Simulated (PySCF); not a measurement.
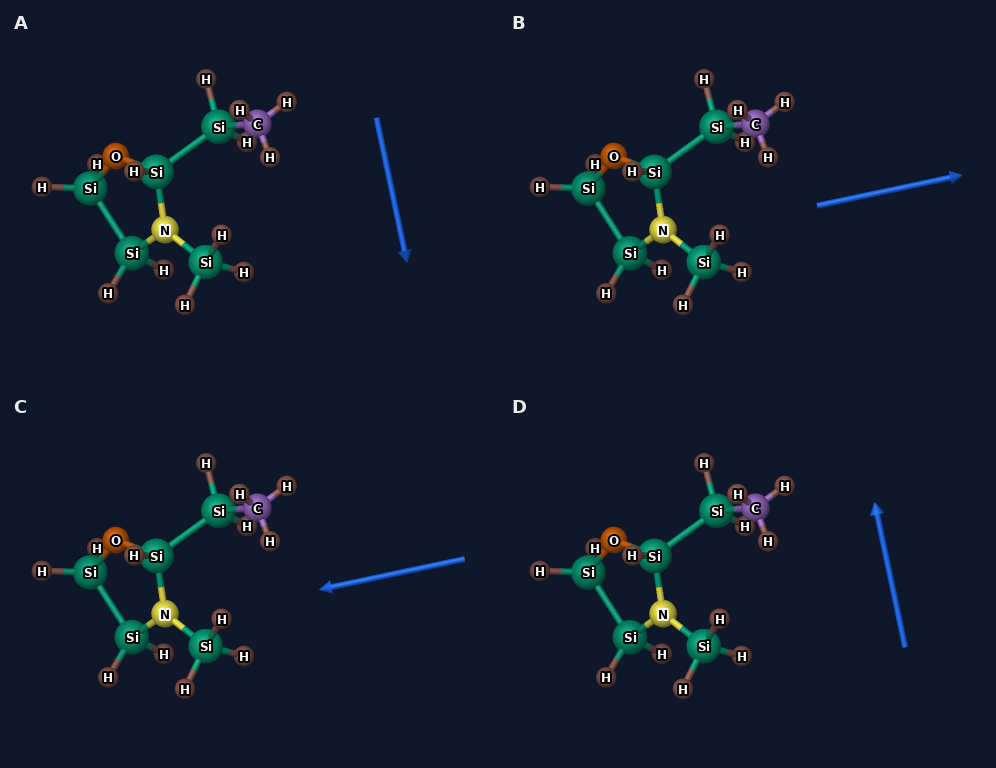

The same molecule four times, each with an arrow. The computed structure is the end point of a GFN2-xTB optimisation. No frequency run is at hand to confirm it as a minimum. Level of theory: PBE0/pcSseg-1, gas phase (PySCF 2.14.0).

> Which arrow points along the dipole moment, from the negative to the positive end?

A. The dipole moment is 0.96 D.

The geometry is semi-empirical. Around Si such bond lengths and angles can be off by a tenth of an ångström or more and by several degrees, and values that hang on the shape move with them.

The PBE0/pcSseg-1 NMR shielding run behind this (21 atoms in its input) took 73 s of wall time on one thread of Arm Neoverse V1, with a peak memory of 1 GiB. The host was shared with other jobs, which can slow a run.
